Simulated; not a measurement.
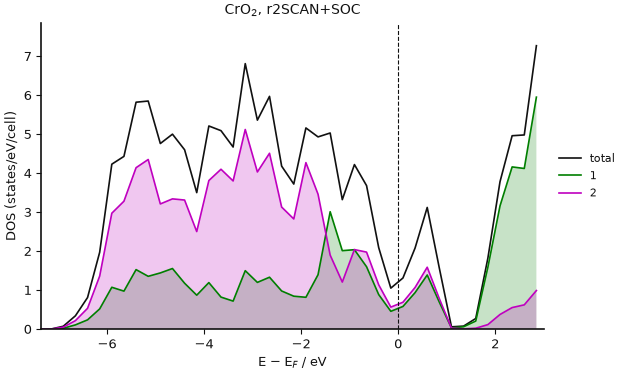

Density of states. Energies are counted from the Fermi level. The partial curves are projected on Löwdin-orthogonalised atomic shells.

System: CrO₂, space group P4_2/mnm, 6 atoms in the cell.

DFT with r2SCAN, PAW plane waves, spin-orbit coupling, 4×4×6 k mesh, 500 eV cutoff.

> The numbered curves are projections. Which is which? The candidates: Cr 3d, O 2p.

1 is Cr 3d; 2 is O 2p.

> What is the density of states at the Fermi level?

It is a metal. The density of states at the Fermi level is about 1.2 per eV and cell (mean within 0.25 eV), or 0.2 per atom.

The run is magnetic, with a net spin moment of 4.0 μB a cell, so time reversal doesn't pair the spinor levels. The structure was built from a prototype or by substitution, so it need not be a known phase. The cell is at −21 GPa in this functional.

Timing: the run behind this (6 atoms in its input) took 94 s of wall time on 2 threads (processor not recorded). The program was a development build.
